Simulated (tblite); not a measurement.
**Frequency calculation, with input and output: C₂H₅BS₂**

The run: frequency calculation of C₂H₅BS₂, SMILES B1SCCS1. Method and program: GFN2-xTB harmonic vibrations, gas phase (tblite 0.8.0).

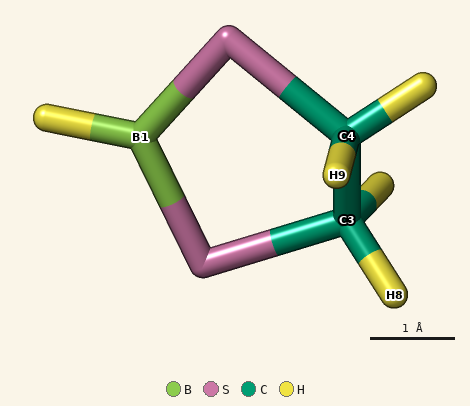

**Figure 1.** The structure as given in the input (stick view, seen at a tilt; atoms are numbered from 1 in the order of the input). Bond lengths as drawn: B–H 1.16 Å, B–S 1.77 Å, C–C 1.51 Å, C–H 1.09 Å and C–S 1.84 Å.

**The input**
```
{"job": {"kind": "ir", "xc": "GFN2-xTB", "basis": "xTB"}, "charge": 0, "multiplicity": 1}
B      1.793388     0.096114    -0.081658
S      0.875113    -1.111714    -1.000578
C     -0.742083    -0.762987    -0.189694
C     -0.799928     0.682563     0.246971
S      0.834504     1.203625     0.918370
H      2.952044     0.157934    -0.131758
H     -0.811743    -1.441713     0.661625
H     -1.528458    -0.997941    -0.904715
H     -1.013765     1.345976    -0.592421
H     -1.541306     0.837451     1.028804
```

The first line tells a small driver script what to run in tblite; the rest is the geometry in Å.

Machine: 1 CPU thread, shared host.

Command:
```bash
OMP_NUM_THREADS=1 python <driver script> task.json out
```

**Output**
```
mode    cm-1     km/mol
  1     167.6      0.32
  2     224.5     13.03
  3     396.6      1.89
  4     437.9      0.48
  5     666.1      5.76
  6     666.6     59.09
  7     687.0      5.81
  8     734.9      6.09
  9     789.0     31.40
 10     828.2      8.40
 11     941.9      0.00
 12     977.2    138.14
 13    1043.4      0.13
 14    1080.6      1.00
 15    1134.0      1.06
 16    1227.7      5.69
 17    1255.3      7.73
 18    1436.3      2.65
 19    1451.5      0.29
 20    2735.3     59.60
 21    2972.4      0.03
 22    2983.5     15.74
 23    3010.3      5.49
 24    3011.0      4.92
ZPE 184.576  H(298)-E 201.197  G(298)-E 109.515 kJ/mol  S 307.50 J/(mol K)
```

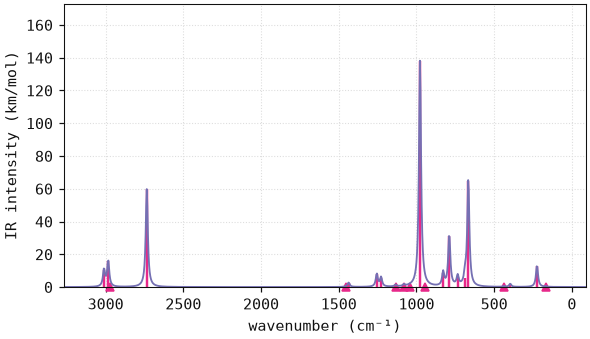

**Figure 2.** Harmonic infrared spectrum, unscaled: sticks (degenerate modes added up, dark ones marked on the axis) with a Lorentzian envelope of 16 cm⁻¹ full width, scaled to the tallest stick. 24 modes from 168 to 3011 cm⁻¹, none imaginary. The strongest line is at 977 cm⁻¹ (138 km/mol).

**Key numbers**

```json
{"quantity": "outcome", "value": "converged"}
{"quantity": "total energy", "value": "−397.2826 eV"}
{"quantity": "zero-point energy", "value": "44.1150 kcal/mol"}
{"quantity": "peak memory", "value": "0.19 GiB"}
```

Timing: the GFN2-xTB harmonic vibrations run behind this (10 atoms in its input) took 0.21 s of wall time on one thread of Arm Neoverse V2. The machine was shared with other jobs, which can slow a run.
